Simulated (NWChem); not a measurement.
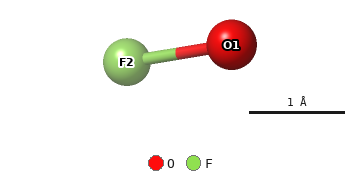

Fig. 1: The structure (ball-and-stick view, seen at a tilt; atoms are numbered from 1 in the order of the input). Bond lengths as drawn: F–O 1.33 Å.

# Run report: OF, energy and gradient calculation (part 1 of 2)

OF (Oxygen monofluoride), multiplicity 2, SMILES [O]F, computed with HF/def2-SVP, UHF (NWChem 7.3.0).

The geometry comes from this level: PBE0-D4/def2-TZVP.

## Input file
```
START struct
TITLE "Oxygen monofluoride"
memory stack 880 mb heap 220 mb global 1100 mb
charge 0
GEOMETRY units angstroms noautosym nocenter noautoz
  load format xyz struct.xyz
END
BASIS spherical bse
  O library def2-SVP
  F library def2-SVP
END
SCF
  doublet
  uhf
  thresh 1e-08
  maxiter 80
  print medium
END
TASK scf gradient
```

## File struct.xyz
```
2
Oxygen monofluoride
O      0.000000     0.000000    -0.015950
F      0.000000     0.000000     1.314400
```

Launched with:
```bash
nwchem struct.nw > struct.out
```

## Log
```
Northwest Computational Chemistry Package (NWChem) 7.3.0
             --------------------------------------------------------

           Job information
           ---------------

    nwchem branch   = 7.3.0
    use scalapack   = T
    input           = struct.nw
    prefix          = struct.
    data base       = ./struct.db
    status          = startup
    nproc           =        1

           Memory information
           ------------------

    heap     =     28835840 doubles =      220.0 Mbytes
    stack    =    115343357 doubles =      880.0 Mbytes
    global   =    144179200 doubles =     1100.0 Mbytes (distinct from heap & stack)
    total    =    288358397 doubles =     2200.0 Mbytes
    verify   = yes
    hardfail = no

           Directory information
           ---------------------

  0 permanent = .
  0 scratch   = .

                                NWChem Input Module
                                -------------------

                                Oxygen monofluoride
                                -------------------

 Scaling coordinates for geometry "geometry" by  1.889725989
 (inverse scale =  0.529177249)

                             Geometry "geometry" -> ""
                             -------------------------

 Output coordinates in angstroms (scale by  1.889725989 to convert to a.u.)

  No.       Tag          Charge          X              Y              Z
 ---- ---------------- ---------- -------------- -------------- --------------
    1 O                    8.0000     0.00000000     0.00000000    -0.01595000
    2 F                    9.0000     0.00000000     0.00000000     1.31440000

      Atomic Mass
      -----------

      O                 15.994910
      F                 18.998400

 Effective nuclear repulsion energy (a.u.)      28.6396526688

            Nuclear Dipole moment (a.u.)
            ----------------------------
        X                 Y               Z
 ---------------- ---------------- ----------------
     0.0000000000     0.0000000000    22.1135735184

            XYZ format geometry
            -------------------
     2
 geometry
 O                     0.00000000     0.00000000    -0.01595000
 F                     0.00000000     0.00000000     1.31440000

 ==============================================================================
                                internuclear distances
 ------------------------------------------------------------------------------
       center one      |      center two      | atomic units |  angstroms
 ------------------------------------------------------------------------------
    2 F                |   1 O                |     2.51400  |     1.33035
 ------------------------------------------------------------------------------
                         number of included internuclear distances:          1
 ==============================================================================

                      Basis "ao basis" -> "" (spherical)
                      -----
  [basis functions not shown]

 Summary of "ao basis" -> "" (spherical)
 ------------------------------------------------------------------------------
       Tag                 Description            Shells   Functions and Types
 ---------------- ------------------------------  ------  ---------------------
 O                          def2-SVP                 6       14   3s2p1d
 F                          def2-SVP                 6       14   3s2p1d

                                 NWChem SCF Module
                                 -----------------

                                Oxygen monofluoride

  ao basis        = "ao basis"
  functions       =    28
  atoms           =     2
  alpha electrons =     9
  beta  electrons =     8
  charge          =   0.00
  wavefunction    = UHF
  input vectors   = atomic
  output vectors  = ./struct.movecs
  use symmetry    = F
  symmetry adapt  = F

 Summary of "ao basis" -> "ao basis" (spherical)
 ------------------------------------------------------------------------------
       Tag                 Description            Shells   Functions and Types
 ---------------- ------------------------------  ------  ---------------------
 O                          def2-SVP                 6       14   3s2p1d
 F                          def2-SVP                 6       14   3s2p1d

 Forming initial guess at       0.0s

      Superposition of Atomic Density Guess
      -------------------------------------

 Sum of atomic energies:        -173.98366524

      Non-variational initial energy
      ------------------------------

 Total energy =    -173.794293
 1-e energy   =    -299.409482
 2-e energy   =      96.975536
 HOMO         =      -0.312406
 LUMO         =       0.068898

 Starting SCF solution at       0.1s

 ----------------------------------------------
         Quadratically convergent UHF

 Convergence threshold     :          1.000E-08
 Maximum no. of iterations :           80
 Integral*density screening:          1.000E-10
 ----------------------------------------------

              iter       energy          gnorm     gmax       time
             ----- ------------------- --------- --------- --------
                 1     -173.9268869244  6.25D-01  1.90D-01      0.1
                 2     -173.9671501938  1.98D-01  7.94D-02      0.1
                 3     -173.9760828143  4.71D-02  2.25D-02      0.1
                 4     -173.9768384517  2.71D-03  1.09D-03      0.2
                 5     -173.9768425416  1.29D-05  4.80D-06      0.3
                 6     -173.9768425417  6.00D-10  1.96D-10      0.5

       Final UHF  results
       ------------------

         Total SCF energy =   -173.976842541656
      One electron energy =   -298.792202057494
      Two electron energy =     96.175706847007
 Nuclear repulsion energy =     28.639652668830

                       Sz =      0.5000
                 Sz(Sz+1) =      0.7500
                      S^2 =      0.7620

        Time for solution =      0.4s

          Final alpha eigenvalues
          -----------------------

              1
    1  -26.3810
    2  -20.7556
    3   -1.7186
    4   -1.2966
    5   -0.8365
    6   -0.7907
    7   -0.7438
    8   -0.6395
    9   -0.5773
   10    0.2367
   11    0.9959
   12    1.0570
   13    1.1133
   14    1.1204
   15    1.4321
   16    1.4368
   17    1.4490
   18    1.8590
   19    2.6303

          Final beta eigenvalues
          ----------------------

              1
    1  -26.3793
    2  -20.7096
    3   -1.6876
    4   -1.1671
    5   -0.7775
    6   -0.7276
    7   -0.7121
    8   -0.5404
    9    0.0856
   10    0.2748
   11    1.0349
   12    1.1354
   13    1.1461
   14    1.2432
   15    1.4340
   16    1.4503
   17    1.4673
   18    1.8526
   19    2.6913

                    UHF Final Alpha Molecular Orbital Analysis
                    ------------------------------------------

 Vector    2  Occ=1.000000D+00  E=-2.075562D+01
              MO Center=  8.5D-18,  1.0D-17, -1.6D-02, r^2= 1.5D-02
   Bfn.  Coefficient  Atom+Function         Bfn.  Coefficient  Atom+Function
  ----- ------------  ---------------      ----- ------------  ---------------
     1      0.990409  1 O  s

 Vector    3  Occ=1.000000D+00  E=-1.718624D+00
              MO Center=  1.7D-16,  1.8D-17,  9.2D-01, r^2= 5.4D-01
   Bfn.  Coefficient  Atom+Function         Bfn.  Coefficient  Atom+Function
  ----- ------------  ---------------      ----- ------------  ---------------
    16      0.516521  2 F  s                 17      0.340178  2 F  s
     2      0.320654  1 O  s                 15      0.257651  2 F  s
     1      0.154250  1 O  s

 Vector    4  Occ=1.000000D+00  E=-1.296613D+00
              MO Center=  2.8D-16,  2.0D-16,  4.4D-01, r^2= 9.6D-01
   Bfn.  Coefficient  Atom+Function         Bfn.  Coefficient  Atom+Function
  ----- ------------  ---------------      ----- ------------  ---------------
     2      0.576244  1 O  s                  3      0.373802  1 O  s
    16     -0.360822  2 F  s                 17     -0.318953  2 F  s
     1      0.268934  1 O  s                 15     -0.176338  2 F  s

 Vector    5  Occ=1.000000D+00  E=-8.364521D-01
              MO Center=  9.3D-17,  6.9D-17,  6.2D-01, r^2= 8.6D-01
   Bfn.  Coefficient  Atom+Function         Bfn.  Coefficient  Atom+Function
  ----- ------------  ---------------      ----- ------------  ---------------
     4      0.491892  1 O  px                18     -0.446892  2 F  px
     7      0.276124  1 O  px                21      0.275738  2 F  px

 Vector    6  Occ=1.000000D+00  E=-7.906628D-01
              MO Center= -1.6D-16,  2.4D-16,  8.8D-01, r^2= 8.0D-01
   Bfn.  Coefficient  Atom+Function         Bfn.  Coefficient  Atom+Function
  ----- ------------  ---------------      ----- ------------  ---------------
    19      0.539940  2 F  py                 5     -0.368071  1 O  py
    22     -0.344350  2 F  py                 8     -0.217440  1 O  py

 Vector    7  Occ=1.000000D+00  E=-7.438045D-01
              MO Center= -1.5D-16, -2.3D-16,  6.4D-01, r^2= 1.1D+00
   Bfn.  Coefficient  Atom+Function         Bfn.  Coefficient  Atom+Function
  ----- ------------  ---------------      ----- ------------  ---------------
    20      0.463379  2 F  pz                 6      0.441247  1 O  pz
    23     -0.316895  2 F  pz                 3     -0.220912  1 O  s
     9      0.220901  1 O  pz                 2     -0.151763  1 O  s

 Vector    8  Occ=1.000000D+00  E=-6.395086D-01
              MO Center= -4.9D-16,  9.3D-17,  6.8D-01, r^2= 9.2D-01
   Bfn.  Coefficient  Atom+Function         Bfn.  Coefficient  Atom+Function
  ----- ------------  ---------------      ----- ------------  ---------------
     4      0.519921  1 O  px                18      0.521306  2 F  px
    21     -0.369570  2 F  px                 7      0.322806  1 O  px

 Vector    9  Occ=1.000000D+00  E=-5.773490D-01
              MO Center=  1.6D-17, -2.7D-17,  4.2D-01, r^2= 9.0D-01
   Bfn.  Coefficient  Atom+Function         Bfn.  Coefficient  Atom+Function
  ----- ------------  ---------------      ----- ------------  ---------------
     5      0.589548  1 O  py                19      0.423687  2 F  py
     8      0.393807  1 O  py                22     -0.309107  2 F  py

 Vector   10  Occ=0.000000D+00  E= 2.366921D-01
              MO Center=  7.4D-18, -1.7D-17,  5.3D-01, r^2= 1.1D+00
   Bfn.  Coefficient  Atom+Function         Bfn.  Coefficient  Atom+Function
  ----- ------------  ---------------      ----- ------------  ---------------
     9      0.763732  1 O  pz                23      0.671702  2 F  pz
    17     -0.521029  2 F  s                  6      0.517171  1 O  pz
    20     -0.475368  2 F  pz                 3      0.431115  1 O  s
     2      0.235790  1 O  s                 16     -0.191150  2 F  s

 Vector   11  Occ=0.000000D+00  E= 9.958983D-01
              MO Center=  2.2D-15, -2.8D-15, -7.8D-02, r^2= 1.3D+00
   Bfn.  Coefficient  Atom+Function         Bfn.  Coefficient  Atom+Function
  ----- ------------  ---------------      ----- ------------  ---------------
     3      1.799053  1 O  s                  2     -1.563977  1 O  s
    16     -0.336354  2 F  s                 23      0.306435  2 F  pz
     1     -0.287195  1 O  s                  6      0.229430  1 O  pz

 Vector   12  Occ=0.000000D+00  E= 1.057017D+00
              MO Center= -1.0D-16,  5.8D-18, -1.0D-02, r^2= 1.2D+00
   Bfn.  Coefficient  Atom+Function         Bfn.  Coefficient  Atom+Function
  ----- ------------  ---------------      ----- ------------  ---------------
     7      1.068205  1 O  px                 4     -0.881037  1 O  px
    18      0.191375  2 F  px                 8      0.182960  1 O  py
     5     -0.150902  1 O  py

 Vector   13  Occ=0.000000D+00  E= 1.113337D+00
              MO Center= -1.3D-15,  7.5D-15,  4.2D-03, r^2= 1.2D+00
   Bfn.  Coefficient  Atom+Function         Bfn.  Coefficient  Atom+Function
  ----- ------------  ---------------      ----- ------------  ---------------
     8      1.048262  1 O  py                 5     -0.893862  1 O  py
    19      0.208215  2 F  py                 7     -0.179544  1 O  px
     4      0.153099  1 O  px
```

Cost: the NWChem run behind this (2 atoms in its input) needed 1.1 s of wall time on one thread of AMD EPYC 9B14 (Zen 4). The host was shared with other jobs.
